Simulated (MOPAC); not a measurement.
# CH3BCl (SMILES C[B]Cl): PM6-D3H4

Aim: the vertical ionisation energy of CH3BCl at PM6-D3H4, from 2 runs. 

Program for the calculation: MOPAC 23.2.5.

10 further runs of the same task are left out: 1 that didn't finish, 9 set aside as unsound or not needed.

### 1 The system as given

CH3BCl: 6 atoms, total charge 0, spin state doublet. SMILES: `C[B]Cl`. Geometry: optimised at PM6-D3H4.

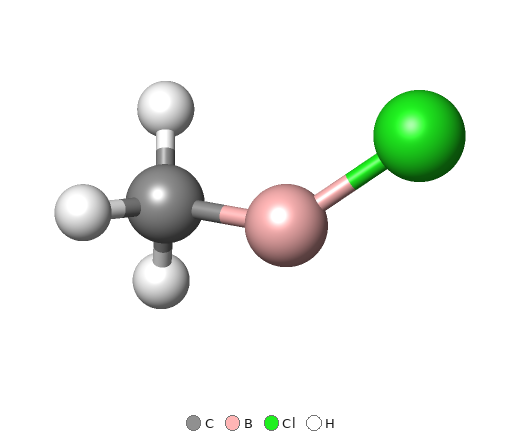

Viewed from a chosen angle; carbon grey, boron pink, chlorine green, hydrogen white.

### 2 The harmonic vibrations at PM6-D3H4

Contents of input.mop:

```
PM6-D3H4 UHF FORCE THERMO DOUBLET AUX(PRECISION=6) T=10M THREADS=1
PM6-D3H4 frequencies

C     -0.324351 +1     0.351349 +1    -0.317229 +1
B      0.111136 +1    -0.952113 +1     0.381288 +1
Cl     1.519381 +1    -1.405461 +1     1.243920 +1
H     -1.289004 +1     0.660490 +1     0.138625 +1
H      0.436805 +1     1.146670 +1    -0.201375 +1
H     -0.479610 +1     0.109018 +1    -1.390283 +1
```

Run with:

```sh
$ mopac input.mop
```

input.out:

```text
MOPAC v23.2.5
PM6-D3H4 CALCULATION RESULTS
[...]
           Empirical Formula: C H3 B Cl  =     6 atoms
      MOLECULAR POINT GROUP   :   Cs
[...]
 DIPOLE           X         Y         Z       TOTAL
 POINT-CHG.    -1.144    -1.033    -0.005     1.541
 HYBRID        -0.548     0.529    -0.001     0.762
 SUM           -1.692    -0.503    -0.006     1.765
          GRADIENT NORM =   0.03304
[...]
         ENERGY IS NOT MEANINGFULL. ZERO POINT ENERGY PRINTED
[...]
 FREQUENCY          -187.67         C 1 -- H 4         +36.1% (-99.9%)      2.7%
[...]
 FREQUENCY           245.50         C 1 -- H 5         +25.6% (196.5%)     98.6%
[...]
 FREQUENCY          1317.38         C 1 -- B 2         +33.3% ( 75.6%)     99.8%
[...]
 FREQUENCY          2669.69         C 1 -- H 4         +49.4% ( 72.8%)     97.3%
[...]
 FREQUENCY          2671.69         C 1 -- H 5         +66.6% ( 84.7%)     99.4%
[...]
 FREQUENCY          2838.92         C 1 -- H 4         +34.1% ( 54.9%)     98.6%
[...]
   TEMP. (K)   PARTITION FUNCTION   H.O.F.    ENTHALPY  HEAT CAPACITY ENTROPY
                                   KCAL/MOL   CAL/MOLE    CAL/K/MOL  CAL/K/MOL
 298.00  VIB.     0.2739D+01                   930.0348     6.8311     5.1232
         ROT.     0.2122D+05                   888.2803     2.9808    22.7789
         INT.     0.5813D+05                  1818.3151     9.8119    27.9021
         TRA.     0.4640D+27                  1480.4672     4.9680    38.2569
         TOT.                        6.318    3298.7823    14.7799    66.1590
 200.00  VIB.     0.1669D+01                   379.3848     4.4079     2.9147
         ROT.     0.1167D+05                   596.1613     2.9808    21.5902
[...]
           FORCE CONSTANT IN CARTESIAN COORDINATES (Millidynes/A)
    ATOM   CHEMICAL       X               Y               Z
   NUMBER   SYMBOL  FORCE CONSTANT  FORCE CONSTANT  FORCE CONSTANT
      1       C        6.584828        5.812011        5.409231
      2       B        6.505604        2.209222        0.225121
      3      Cl        1.888524        1.763427        0.002608
      4       H        0.757331        1.428971        2.953845
      5       H        0.985886        3.680342        0.602771
      6       H        0.757855        1.426411        2.955880
[...]
 * JOB ENDED NORMALLY *
[...]
```

Run time: 0.08 s. Hardware: 1 thread of Intel Xeon 6975P-C (Granite Rapids), shared host.

### 3 The singlet cation: a single-point energy at PM6-D3H4

Contents of mol.mop:

```
PM6-D3H4 1SCF DISP CHARGE=1 AUX(PRECISION=9) THREADS=1


C -0.324351 1 0.351349 1 -0.317229 1
B 0.111136 1 -0.952113 1 0.381288 1
Cl 1.519381 1 -1.405461 1 1.243920 1
H -1.289004 1 0.660490 1 0.138625 1
H 0.436805 1 1.146670 1 -0.201375 1
H -0.479610 1 0.109018 1 -1.390283 1
```

Run with:

```sh
$ mopac mol.mop
```

mol.out:

```text
MOPAC v23.2.5
PM6-D3H4 CALCULATION RESULTS
[...]
           Empirical Formula: C H3 B Cl  =     6 atoms
      MOLECULAR POINT GROUP   :   Cs
[...]
     SCF FIELD WAS ACHIEVED
[...]
                              SUM =        185.13524 KCAL/MOL = FINAL HEAT OF FORMATION
          TOTAL ENERGY            =       -464.87968 EV
          ELECTRONIC ENERGY       =      -1095.94182 EV
          CORE-CORE REPULSION     =        631.06213 EV
          COSMO AREA              =         95.41 SQUARE ANGSTROMS
          COSMO VOLUME            =         78.87 CUBIC ANGSTROMS
          IONIZATION POTENTIAL    =         17.425281 EV
          HOMO LUMO ENERGIES (EV) =        -17.425 -7.585
          NO. OF FILLED LEVELS    =          8
          MOLECULAR WEIGHT        =         61.2977         POINT GROUP:  Cs
[...]
                             CARTESIAN COORDINATES
   1    C       -0.324351000     0.351349000    -0.317229000
   2    B        0.111136000    -0.952113000     0.381288000
   3   Cl        1.519381000    -1.405461000     1.243920000
   4    H       -1.289004000     0.660490000     0.138625000
   5    H        0.436805000     1.146670000    -0.201375000
   6    H       -0.479610000     0.109018000    -1.390283000
           Empirical Formula: C H3 B Cl  =     6 atoms
      MOLECULAR POINT GROUP   :   Cs
[...]
              NET ATOMIC CHARGES AND DIPOLE CONTRIBUTIONS
  ATOM NO.   TYPE          CHARGE      No. of ELECS.   s-Pop       p-Pop       d-Pop
    1          C          -0.650549        4.6505     1.11765     3.53290
    2          B           0.828745        2.1713     1.05995     1.11130
    3         Cl           0.098260        6.9017     1.99337     4.90554     0.00283
    4          H           0.235070        0.7649     0.76493
    5          H           0.252986        0.7470     0.74701
    6          H           0.235488        0.7645     0.76451
 DIPOLE           X         Y         Z       TOTAL
 POINT-CHG.    -3.199     0.940    -1.930     3.852
 HYBRID        -0.272    -0.684     0.117     0.745
 SUM           -3.470     0.256    -1.813     3.924
[...]
 * JOB ENDED NORMALLY *
[...]
```

Run time: 0.04 s. Hardware: 1 thread of Intel Xeon 6975P-C (Granite Rapids), shared host.

### 4 Results

At PM6-D3H4:

```
                                          quantity                  value
                run 2, PM6-D3H4: heat of formation           6.3 kcal/mol
       run 2, PM6-D3H4: lowest harmonic wavenumber  188i cm⁻¹ (imaginary)
      run 2, PM6-D3H4: highest harmonic wavenumber              2839 cm⁻¹
                      singlet cation: total energy           -17.08401 Eh
                       singlet cation: HOMO energy              -17.43 eV
                       singlet cation: LUMO energy               -7.58 eV
                     singlet cation: HOMO–LUMO gap                9.84 eV
                 singlet cation: dispersion energy           -1.11 kJ/mol
                 singlet cation: heat of formation         185.1 kcal/mol
vertical ionisation energy (to the singlet cation)               7.754 eV
```

**Reading.** The vertical ionisation energy comes to 7.75 eV (179 kcal/mol). Only the singlet of the ionised species was computed; a triplet could lie lower. 1 mode is imaginary (lowest 188i cm⁻¹): a first-order saddle point.
